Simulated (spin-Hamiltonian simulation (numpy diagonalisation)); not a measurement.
# EPR of a boron centre at 9.5 and 240 GHz

Powder spectra of a spin-1/2 centre with a boron nucleus, simulated with one spin Hamiltonian at two microwave frequencies and drawn against g in place of the field. Parameters: spin S = 1/2; g = 2.0064; A⊥(¹¹B) = 198 MHz and A∥(¹¹B) = 229 MHz; three neighbouring Br atoms with an isotropic coupling of 68.8 MHz and a dipolar one of 16.0 MHz to ⁸¹Br. The lines are 0.8 mT wide (peak to peak).

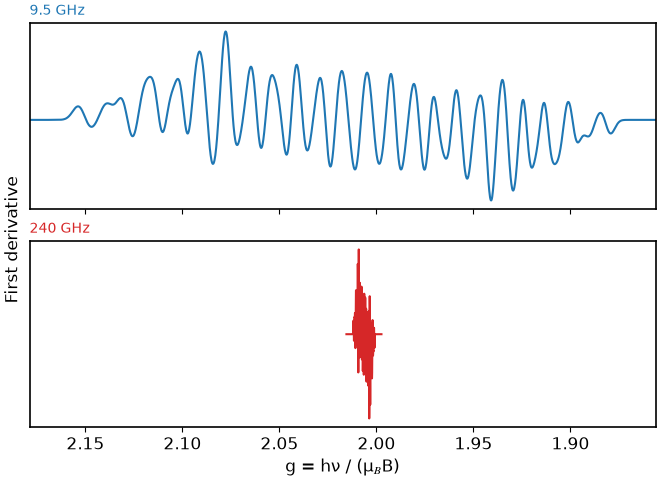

The hyperfine splitting by ¹¹B is about the same in field at each frequency, so on the g scale it shrinks as the frequency grows. A fifth of natural boron is ¹⁰B, whose spin of 3 adds seven lines of its own. The three neighbouring Br atoms divide every line further, ⁸¹Br by steps of 2.4 mT on average over all directions and ⁷⁹Br by a 7 % smaller one.
